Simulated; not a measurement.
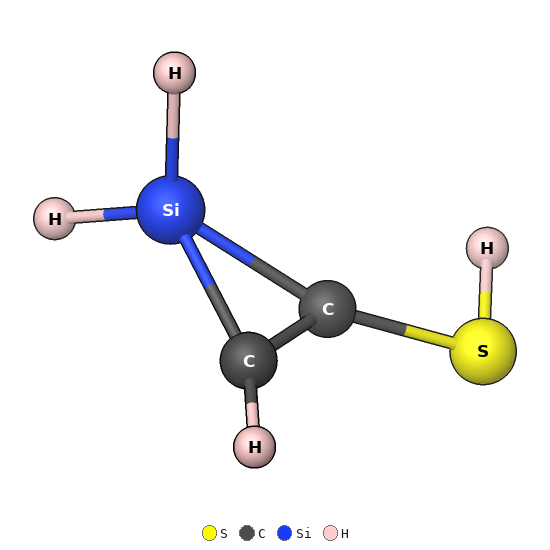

The structure as it stands in the input.

Input:

```yaml
crystal:
  periodic: [false, false, false]
  atoms:
    - {symbol: S, position_ang: [-0.593928, 2.188850, 0.194592]}
    - {symbol: C, position_ang: [-0.070389, 0.552608, 0.194424]}
    - {symbol: C, position_ang: [0.593060, -0.239631, 1.044100]}
    - {symbol: Si, position_ang: [0.152587, -1.126022, -0.456542]}
    - {symbol: H, position_ang: [-1.174903, 2.181279, -1.014924]}
    - {symbol: H, position_ang: [1.033523, -0.135076, 2.026336]}
    - {symbol: H, position_ang: [1.135259, -1.400644, -1.532947]}
    - {symbol: H, position_ang: [-0.983108, -2.078366, -0.510839]}
basis:
  gaussian: {orbitals: def2-SVP}
hamiltonian: {xc: {name: PBE}}
md: {timestep: 2 fs, n_steps: 30, ensemble: nve, temperature: 1000, initial_velocities: maxwell_boltzmann, seed: 24}
```

It was started with:

```sh
dft run in.yaml --threads 2 --pin off --events-out ev --progress --plain --max-ram 4352MiB
```

Result (its end):

```
mean field -20830.63934845 eV, -765.5118765410 hartree, gradient 1.7e-5 eV, S^2 0.000000; 1 other end points of the search recorded, 0 dependent functions left out
the calculation of the forces begins
reference -20830.63938062 eV, -765.5118777234 hartree; 23, 23 occupied and 61, 61 virtual orbitals, 949 factors
md step    30: t =    60.00 fs  T =   434.9 K  F+E_penalty+E_count = -20830.63934845 eV  E_kin = 0.337297 eV  conserved = -20830.30205107 eV  (29 SCF iters)
Total energy: -20830.63938062 eV, -765.5118777234 hartree
Atom 0 at    -0.561094     2.149521     0.216844 Å, force    -0.111766     1.841490     1.181180 eV/Å
Atom 1 at    -0.149189     0.526045     0.129083 Å, force     0.619639     0.296287     0.859169 eV/Å
Atom 2 at     0.559230    -0.111468     1.082064 Å, force    -0.436574    -1.912896    -2.014906 eV/Å
Atom 3 at     0.162694    -1.140223    -0.485522 Å, force    -0.325878     0.299771     2.229981 eV/Å
Atom 4 at    -1.152936     2.380317    -0.928803 Å, force    -0.728197     0.046500    -1.419292 eV/Å
Atom 5 at     0.974904    -0.019355     2.069526 Å, force     0.326404     0.292637     0.649461 eV/Å
Atom 6 at     1.175658    -1.278629    -1.497505 Å, force     0.632952    -0.495461    -0.939694 eV/Å
Atom 7 at    -0.970679    -2.079235    -0.249685 Å, force     0.023421    -0.368328    -0.545899 eV/Å
Dipole moment:    -0.039672    -0.078311    -0.219314 e Å
```

The run converged.

Timing: the run behind this (8 atoms in its input) took 70 s on 2 threads of Intel Xeon at 2.5 GHz. The host was shared, and the program was a development build.
